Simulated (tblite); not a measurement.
Geometry relaxation of C2H4BrF

The run: geometry relaxation of C2H4BrF. Method and program: GFN2-xTB geometry optimisation, gas phase (tblite 0.8.0).

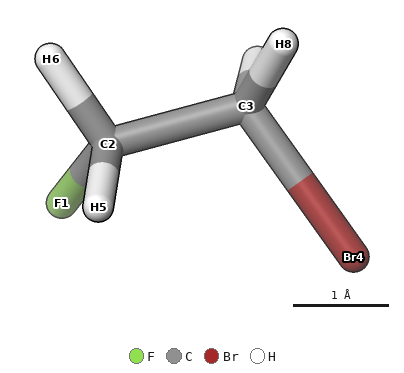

*The starting structure (stick view, seen on its broad side; atoms are numbered from 1 in the order of the input).*

Bond lengths as drawn: Br–C 1.94 Å, C–C 1.52 Å, C–F 1.35 Å and C–H 1.09 to 1.10 Å.

Input
```
{"job": {"xc": "GFN2-xTB", "basis": "xTB", "kind": "relax"}, "charge": 0, "multiplicity": 1}
F     -1.132700     0.145000    -1.303200
C     -0.763400    -0.224600    -0.061600
C      0.630000     0.311400     0.242400
Br     1.961900    -0.644300    -0.801700
H     -0.805000    -1.322500     0.011700
H     -1.493100     0.187900     0.645100
H      0.712500     1.368700    -0.050600
H      0.898900     0.187800     1.293400
```

The first line tells a small driver script what to run in tblite; the rest is the geometry in Å.

Run on 1 CPU thread, shared host.

Run as:
```bash
OMP_NUM_THREADS=1 python <driver script> task.json out
```

Output
```
step      E/eV     max force
  0    -411.64511    0.846
  1    -411.65628    0.148
  2    -411.65815    0.136
  3    -411.66040    0.137
  4    -411.66153    0.122
  5    -411.66220    0.068
  6    -411.66261    0.082
  7    -411.66318    0.075
  8    -411.66370    0.079
  9    -411.66405    0.056
 10    -411.66424    0.035
 11    -411.66424    0.035
 12    -411.66431    0.031
 13    -411.66453    0.029
 14    -411.66456    0.026
 15    -411.66462    0.020
 16    -411.66466    0.023
 17    -411.66471    0.026
 18    -411.66476    0.026
 19    -411.66483    0.026
 20    -411.66490    0.025
 21    -411.66499    0.030
 22    -411.66508    0.033
 23    -411.66517    0.029
 24    -411.66524    0.022
 25    -411.66531    0.027
 26    -411.66536    0.029
 27    -411.66542    0.033
 28    -411.66549    0.029
 29    -411.66557    0.025
 30    -411.66563    0.026
 31    -411.66567    0.021
 32    -411.66571    0.020
 33    -411.66576    0.023
 34    -411.66579    0.019
 35    -411.66580    0.008
 36    -411.66580    0.003
```

Trajectory as extended XYZ (Å, eV, eV/Å), 12 frames, from step=0 to step=36
```
8
Properties=species:S:1:pos:R:3:forces:R:3 step=0 energy=-411.64511
F    -1.1327    0.1450   -1.3032   -0.2660   0.0760  -0.5230
C    -0.7634   -0.2246   -0.0616    0.3000  -0.1950   0.7670
C     0.6300    0.3114    0.2424   -0.0610   0.2440  -0.0310
Br    1.9619   -0.6443   -0.8017    0.1690  -0.0790  -0.0390
H    -0.8050   -1.3225    0.0117    0.0800   0.1270  -0.1680
H    -1.4931    0.1879    0.6451   -0.0240   0.1440  -0.0020
H     0.7125    1.3687   -0.0506   -0.0870  -0.3020   0.1150
H     0.8989    0.1878    1.2934   -0.1120  -0.0160  -0.1200
8
Properties=species:S:1:pos:R:3:forces:R:3 step=3 energy=-411.66040
F    -1.1427    0.1418   -1.3093   -0.0450  -0.0410   0.0990
C    -0.7563   -0.2242   -0.0453   -0.1000  -0.0010  -0.0940
C     0.6292    0.3138    0.2420    0.0340  -0.0720  -0.0590
Br    1.9724   -0.6481   -0.8028    0.0570   0.0010   0.0330
H    -0.7985   -1.3186    0.0021    0.0520   0.0320  -0.0320
H    -1.4947    0.1980    0.6468    0.0400   0.0620   0.0100
H     0.7068    1.3597   -0.0463   -0.0240   0.0470  -0.0070
H     0.8930    0.1870    1.2883   -0.0140  -0.0270   0.0490
8
Properties=species:S:1:pos:R:3:forces:R:3 step=6 energy=-411.66261
F    -1.1527    0.1376   -1.3048   -0.0620   0.0330  -0.0420
C    -0.7595   -0.2229   -0.0465    0.0250  -0.0130  -0.0120
C     0.6309    0.3096    0.2383   -0.0140   0.0260   0.0020
Br    1.9822   -0.6494   -0.7996    0.0100   0.0200   0.0450
H    -0.7917   -1.3160   -0.0041   -0.0200  -0.0270   0.0320
H    -1.4912    0.2078    0.6489    0.0560  -0.0090   0.0070
H     0.7024    1.3590   -0.0452    0.0180  -0.0030  -0.0120
H     0.8885    0.1839    1.2885   -0.0140  -0.0270  -0.0190
8
Properties=species:S:1:pos:R:3:forces:R:3 step=9 energy=-411.66405
F    -1.1694    0.1393   -1.3054    0.0040  -0.0020   0.0080
C    -0.7599   -0.2240   -0.0522    0.0350   0.0140   0.0260
C     0.6305    0.3093    0.2345   -0.0100   0.0160  -0.0050
Br    1.9914   -0.6468   -0.7893    0.0260   0.0010   0.0050
H    -0.7905   -1.3177   -0.0034   -0.0390   0.0120  -0.0060
H    -1.4786    0.2128    0.6518   -0.0020  -0.0340   0.0140
H     0.7027    1.3595   -0.0470    0.0200  -0.0170   0.0020
H     0.8829    0.1771    1.2863   -0.0340   0.0100  -0.0440
8
Properties=species:S:1:pos:R:3:forces:R:3 step=13 energy=-411.66453
F    -1.1704    0.1392   -1.3037   -0.0150   0.0170  -0.0180
C    -0.7590   -0.2234   -0.0515    0.0020  -0.0030   0.0010
C     0.6308    0.3095    0.2321    0.0000   0.0070   0.0050
Br    1.9957   -0.6463   -0.7875    0.0120   0.0010   0.0070
H    -0.7943   -1.3164   -0.0042   -0.0080  -0.0160   0.0010
H    -1.4778    0.2097    0.6544    0.0010  -0.0070   0.0150
H     0.7051    1.3595   -0.0477    0.0100  -0.0040  -0.0130
H     0.8789    0.1776    1.2835   -0.0030   0.0050   0.0020
8
Properties=species:S:1:pos:R:3:forces:R:3 step=16 energy=-411.66466
F    -1.1716    0.1411   -1.3039   -0.0110   0.0080   0.0180
C    -0.7592   -0.2236   -0.0515   -0.0080  -0.0040  -0.0120
C     0.6311    0.3098    0.2315   -0.0060  -0.0080  -0.0010
Br    1.9987   -0.6461   -0.7863   -0.0010   0.0020   0.0150
H    -0.7967   -1.3172   -0.0049    0.0080   0.0050  -0.0080
H    -1.4778    0.2072    0.6571    0.0150  -0.0010  -0.0080
H     0.7073    1.3592   -0.0498   -0.0020  -0.0050  -0.0110
H     0.8773    0.1790    1.2832    0.0060   0.0030   0.0060
8
Properties=species:S:1:pos:R:3:forces:R:3 step=19 energy=-411.66483
F    -1.1761    0.1456   -1.3019   -0.0060   0.0000   0.0090
C    -0.7600   -0.2245   -0.0530    0.0150   0.0070   0.0170
C     0.6304    0.3091    0.2310    0.0100  -0.0020  -0.0050
Br    2.0023   -0.6457   -0.7816    0.0000  -0.0140   0.0090
H    -0.7982   -1.3182   -0.0077    0.0120   0.0060  -0.0220
H    -1.4752    0.2041    0.6595   -0.0050   0.0060   0.0020
H     0.7094    1.3574   -0.0547   -0.0200  -0.0080   0.0030
H     0.8764    0.1816    1.2839   -0.0070   0.0060  -0.0130
8
Properties=species:S:1:pos:R:3:forces:R:3 step=22 energy=-411.66508
F    -1.1842    0.1528   -1.2965    0.0080   0.0080  -0.0170
C    -0.7594   -0.2251   -0.0529   -0.0060   0.0010   0.0020
C     0.6311    0.3075    0.2291    0.0050   0.0130   0.0000
Br    2.0081   -0.6481   -0.7724    0.0070  -0.0320  -0.0070
H    -0.7977   -1.3184   -0.0164    0.0110  -0.0130  -0.0080
H    -1.4717    0.2002    0.6638   -0.0090  -0.0010   0.0250
H     0.7088    1.3537   -0.0621   -0.0140   0.0210   0.0020
H     0.8740    0.1867    1.2829   -0.0020   0.0040   0.0040
8
Properties=species:S:1:pos:R:3:forces:R:3 step=26 energy=-411.66536
F    -1.1903    0.1616   -1.2925    0.0080   0.0050   0.0070
C    -0.7598   -0.2255   -0.0531    0.0070   0.0010  -0.0040
C     0.6315    0.3081    0.2269   -0.0080   0.0030   0.0020
Br    2.0139   -0.6565   -0.7637   -0.0280   0.0010   0.0080
H    -0.7949   -1.3198   -0.0269    0.0010   0.0100   0.0040
H    -1.4688    0.1945    0.6718    0.0070  -0.0240  -0.0100
H     0.7060    1.3536   -0.0694    0.0100  -0.0030  -0.0020
H     0.8715    0.1932    1.2823    0.0040   0.0080  -0.0040
8
Properties=species:S:1:pos:R:3:forces:R:3 step=29 energy=-411.66557
F    -1.1933    0.1704   -1.2891   -0.0050   0.0010  -0.0010
C    -0.7595   -0.2259   -0.0544    0.0150   0.0040   0.0160
C     0.6304    0.3098    0.2259    0.0220  -0.0030   0.0020
Br    2.0128   -0.6638   -0.7556   -0.0170   0.0080  -0.0010
H    -0.7922   -1.3200   -0.0343    0.0030  -0.0040  -0.0100
H    -1.4655    0.1851    0.6771   -0.0240  -0.0030  -0.0040
H     0.7058    1.3539   -0.0759    0.0100  -0.0140  -0.0020
H     0.8707    0.2000    1.2817   -0.0050   0.0110   0.0000
8
Properties=species:S:1:pos:R:3:forces:R:3 step=32 energy=-411.66571
F    -1.1966    0.1775   -1.2852    0.0010   0.0000   0.0050
C    -0.7583   -0.2259   -0.0538   -0.0150  -0.0040  -0.0010
C     0.6315    0.3104    0.2251   -0.0110   0.0000   0.0090
Br    2.0112   -0.6690   -0.7492    0.0110  -0.0070  -0.0150
H    -0.7897   -1.3203   -0.0421    0.0090  -0.0030  -0.0060
H    -1.4656    0.1770    0.6810   -0.0110   0.0040  -0.0020
H     0.7071    1.3524   -0.0821    0.0100   0.0020  -0.0060
H     0.8693    0.2073    1.2817    0.0050   0.0060   0.0160
8
Properties=species:S:1:pos:R:3:forces:R:3 step=36 energy=-411.66580
F    -1.1975    0.1809   -1.2833    0.0000   0.0000   0.0000
C    -0.7589   -0.2262   -0.0532    0.0000   0.0010   0.0000
C     0.6311    0.3109    0.2263   -0.0020  -0.0010   0.0000
Br    2.0102   -0.6722   -0.7484    0.0010   0.0000   0.0010
H    -0.7869   -1.3208   -0.0463    0.0010   0.0020   0.0010
H    -1.4678    0.1733    0.6821   -0.0010  -0.0010   0.0000
H     0.7092    1.3517   -0.0854   -0.0010  -0.0020   0.0010
H     0.8696    0.2118    1.2835    0.0020   0.0000  -0.0020
```

Results in brief

- outcome: converged
- total energy: −411.6658 eV
- peak memory: 0.18 GiB

The GFN2-xTB geometry optimisation behind this (8 atoms in its input) took 0.14 s (wall time) on one thread of Arm Neoverse V1. The machine was shared with other jobs.
